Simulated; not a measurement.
A series of calculations on BH₂OClF₂

## 1. Relaxation

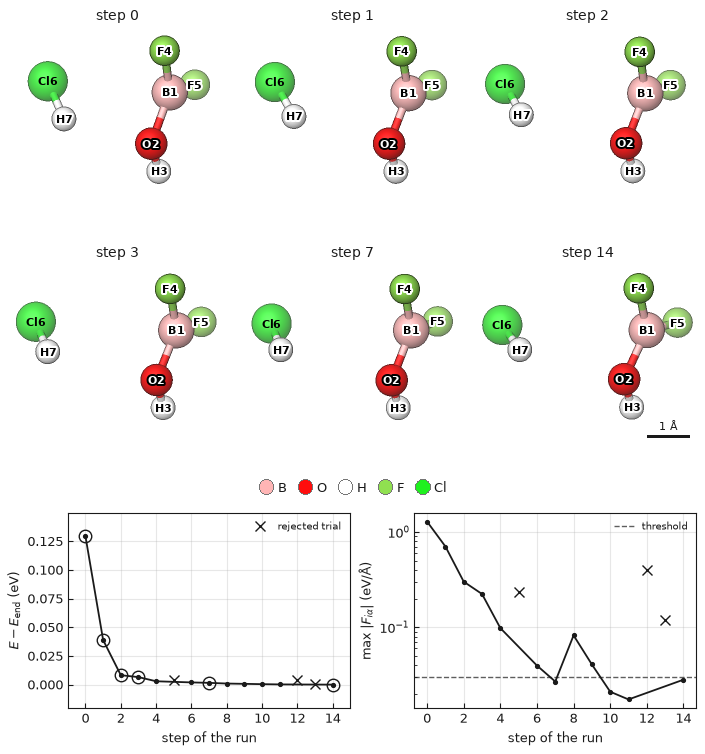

Frames of a relaxation of BH$_{2}$OClF$_{2}$, marked on the history of the run. Style: ball-and-stick. Shown face on.

The run was meant to prepare an end point of a later path (reaction) calculation, from a guessed geometry; whether the relaxed structure still is that end point isn't judged here.

Method: RHF/def2-SVP. Settings: no spin polarisation; force threshold 0.03 eV/Å; at most 50 steps.

Describe the path.

Answer. After 11 accepted moves (14 points after the start) the energy has fallen by 0.129 eV. Largest force component: 1.3 eV/Å at the start, 0.028 eV/Å at the end. The line search rejected the trial steps at points 5, 12, 13 of the run, counted from 0. The forces were under the threshold at step 7 (counted from 0), but the run went on from there. The largest move after the best rigid fit is that of Cl6, 0.41 Å. By element the largest moves are Cl 0.41 Å, H 0.39 Å, F 0.32 Å, B 0.17 Å, O 0.11 Å. Among the contacts that change: Cl6–H7 1.322 → 1.274 Å, B1–O2 1.370 → 1.336 Å. The run took 20 s on 1 thread of Arm Neoverse V2, on a shared host, peak memory 0.15 GiB. From step 0 to 1: Cl6 moves most (0.19 Å), energy −0.090 eV. From step 1 to 2: H7 moves most (0.19 Å), energy −0.031 eV. From step 2 to 3: H7 moves most (0.09 Å), energy −0.002 eV. From step 3 to 7: H7 moves most (0.08 Å), energy −0.005 eV. From step 7 to 14: F5 moves most (0.13 Å), energy −0.002 eV.

Limits of the set-up: the start holds two separate molecules, 2.2 Å apart at their closest, whose relative position is a soft coordinate and is computed without a dispersion correction; Hartree-Fock leaves out electron correlation.

## 2. Relaxation

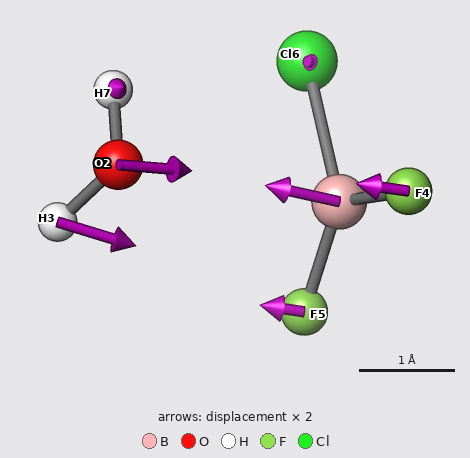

This is a relaxation of BH$_{2}$OClF$_{2}$. The starting structure is drawn; purple arrows show the displacements, magnified 2 times. The two geometries are superimposed by the best rigid fit.

Style: ball-and-stick. Shown at a tilt.

The run was meant to prepare an end point of a later path (reaction) calculation, from a guessed geometry; whether the relaxed structure still is that end point isn't judged here.

Method: RHF/def2-SVP.

Input file:
```yaml
crystal:
  periodic: [false, false, false]
  atoms:
    - { symbol: B, position_ang: [0.054424, 0.497659, -0.442924] }
    - { symbol: O, position_ang: [-0.057629, -0.136708, 2.077215] }
    - { symbol: H, position_ang: [-0.942836, -0.367814, 2.32136] }
    - { symbol: F, position_ang: [1.158108, -0.106806, -0.740398] }
    - { symbol: F, position_ang: [-1.096778, -0.053173, -0.667483] }
    - { symbol: Cl, position_ang: [0.110182, 2.236491, 0.099644] }
    - { symbol: H, position_ang: [0.014729, 0.815052, 2.247087] }
basis:
  gaussian: { orbitals: def2-SVP }
hamiltonian:
  xc: hf
relax:
  f_tol: 0.03
  max_steps: 50
```

Run as
```bash
dft run input.yaml --threads 1 --pin off --max-ram 2048MiB --backend cpu --events-out ev --progress --plain --runs-dir out
```

### What happened in the run?

The energy falls by 5.00 kcal/mol in 12 accepted moves (15 points after the start). Largest force component: 1.3 eV/Å at the start, 0.021 eV/Å at the end. The line search rejected the trial steps at points 2, 10, 11 of the run, counted from 0. The atom that moves furthest after the best rigid fit is O2 (0.45 Å). By element the largest moves are O 0.45 Å, H 0.44 Å, B 0.42 Å, F 0.29 Å, Cl 0.08 Å. Near-neighbour distances that change, for instance: B1–O2 2.601 → 1.736 Å, B1–F5 1.296 → 1.337 Å, B1–F4 1.293 → 1.324 Å, O2–H7 0.970 → 0.951 Å. Bond angles that change, for instance: F4–B1–F5 121.3° → 116.6°, H3–O2–H7 105.3° → 109.1°, F4–B1–Cl6 119.2° → 115.6°.

Limits of the set-up: the start holds two separate molecules, 2.6 Å apart at their closest, whose relative position is a soft coordinate and is computed without a dispersion correction; Hartree-Fock leaves out electron correlation.

## 3. Path

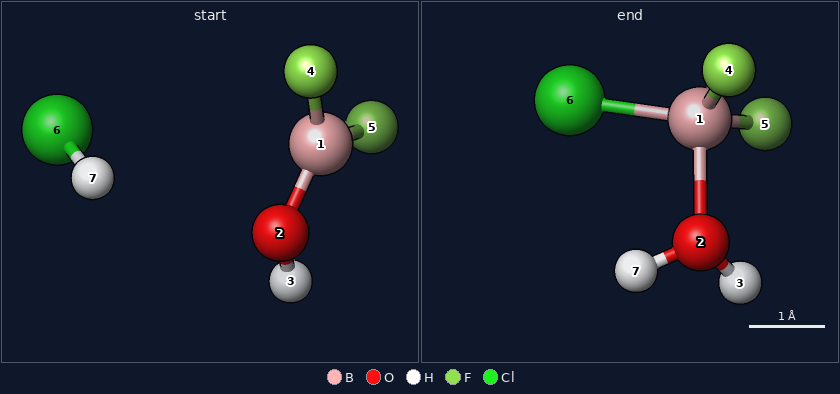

The two relaxed end points of a path for BH2OClF2, made up at the start of BHOF2 and HCl. Style: ball-and-stick. Shown at a tilt.

Level of theory: RHF/def2-SVP.

Settings: 7 movable images; climbing image; force threshold 0.03 eV/Å; iteration limit 60.

Start:
```xyz
7

B    -0.0992   -0.4088    0.0480
O    -0.1615   -0.4075    1.3823
H    -1.0286   -0.5385    1.7360
F     1.0492   -0.2294   -0.5449
F    -1.1657   -0.6009   -0.6925
Cl    0.0228    3.0076    1.1789
H     0.6232    2.0621    1.7867
```

End:
```xyz
7

B    -0.0242    0.4641   -0.0311
O     0.0184    0.0133    1.6452
H    -0.7758   -0.4419    1.9032
F     1.0938   -0.0614   -0.5088
F    -1.1673   -0.1249   -0.3963
Cl   -0.0650    2.2873    0.0508
H     0.1604    0.7481    2.2315
```

What barrier does the band find between them, and by what path?

The highest point, image 5, lies 1.59 eV above the start and 1.13 eV above the end; the end is at +0.47 eV relative to the start. Breaking: Cl6–H7 (1.27 → 1.62 at the top → 2.68 Å). Forming: B1–Cl6 (3.60 → 2.37 at the top → 1.83 Å), O2–H7 (2.62 → 1.15 at the top → 0.95 Å). The band is converged. At the top, the vibrational analysis gives one imaginary mode (1335i cm⁻¹), as a transition state must have.

Energies of the converged images:

```json
{"image": "0", "path (Å)": "0.00", "E (eV)": "0.000"}
{"image": "1", "path (Å)": "0.37", "E (eV)": "0.011"}
{"image": "2", "path (Å)": "0.74", "E (eV)": "0.064"}
{"image": "3", "path (Å)": "1.11", "E (eV)": "0.239"}
{"image": "4", "path (Å)": "1.47", "E (eV)": "0.822"}
{"image": "5", "path (Å)": "1.84", "E (eV)": "1.595"}
{"image": "6", "path (Å)": "2.20", "E (eV)": "1.097"}
{"image": "7", "path (Å)": "2.55", "E (eV)": "0.585"}
{"image": "8", "path (Å)": "2.90", "E (eV)": "0.467"}
```

The geometry at the top of the path:

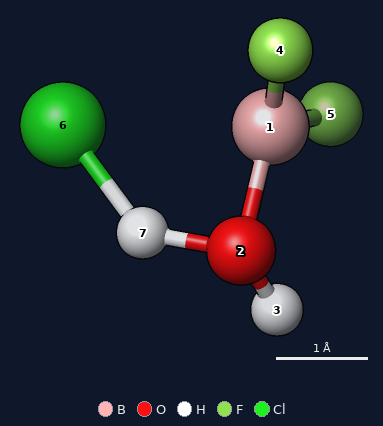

Limits of the set-up: the start holds two separate molecules, 2.6 Å apart at their closest, whose relative position is a soft coordinate and is computed without a dispersion correction; Hartree-Fock leaves out electron correlation.
